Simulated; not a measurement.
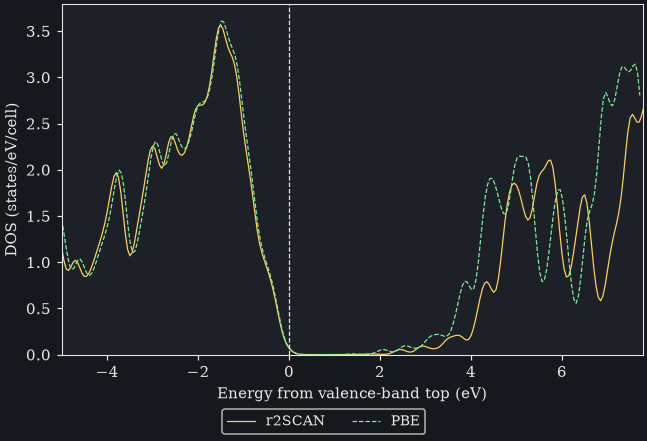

Total densities of states of GaN, space group P6_3mc (No. 186), 4 atoms in the cell, wurtzite type, epitaxial (xy) strain +4.0%, by two methods on the same cell. The curves are built from the levels of the k mesh with Gaussians 0.3 eV wide, which also blur the band edges. Each is counted from its own valence-band top.

What changes from one method to the other?

r2SCAN gives a gap of 1.82 eV and PBE gives a gap of 1.42 eV.

Settings. r2SCAN: DFT, r2SCAN, plane waves, PAW, no spin polarisation, 12×12×6 k mesh, 500 eV cutoff. PBE: DFT, PBE, plane waves, PAW, no spin polarisation, 12×12×6 k mesh, 420 eV cutoff.

Timing: of two timed runs behind this (inputs of 4 atoms), the shorter needed 3.2 s of wall time and the longer 7 s, on 2 threads of AMD EPYC 7R13 (Zen 3). The hosts were shared, and the program was a development build.
